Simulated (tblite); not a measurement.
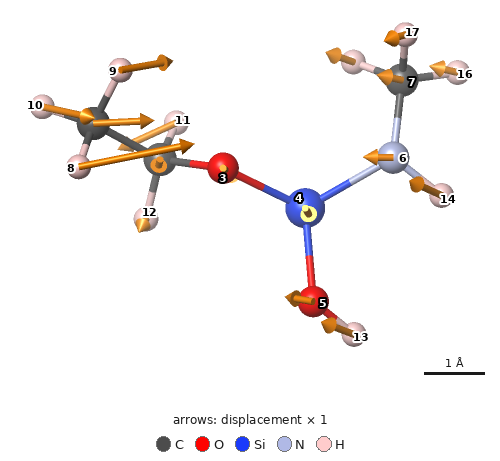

This is a relaxation of C3H10NO2Si (multiplicity 2). The starting structure is drawn; orange arrows show the displacements, at their true length. The two geometries are superimposed by the best rigid fit.

Style: ball-and-stick. Shown at a tilt.

All numbers below come from GFN2-xTB geometry optimisation, gas phase in tblite 0.8.0. 

### What did the optimiser do to the structure, and how much energy did it gain?

After 193 geometry steps the energy has fallen by 21.7 kcal/mol. The largest move after the best rigid fit is that of an H atom, 2.00 Å. By element the largest moves are H 2.00 Å, O 1.89 Å, C 1.04 Å, Si 0.59 Å, N 0.53 Å. Among the contacts that change: O–Si 1.720 → 1.619 Å, O–Si 1.737 → 1.645 Å, H–N 1.056 → 1.011 Å, C–H 1.134 → 1.092 Å. Among the angles between lasting bonds that change: C–O–Si 111.8° → 127.9°, Si–N–H 108.2° → 117.1°, Si–O–H 113.4° → 120.9°. Among other motions, groups turn about O–Si by about 140°, C–O by about 110°, C–N by about 45°.

Timing: the GFN2-xTB geometry optimisation behind this (17 atoms in its input) needed 1.2 s of wall time on one thread of Arm Neoverse V1, with a peak memory of 0.18 GiB. The host was shared with other jobs.
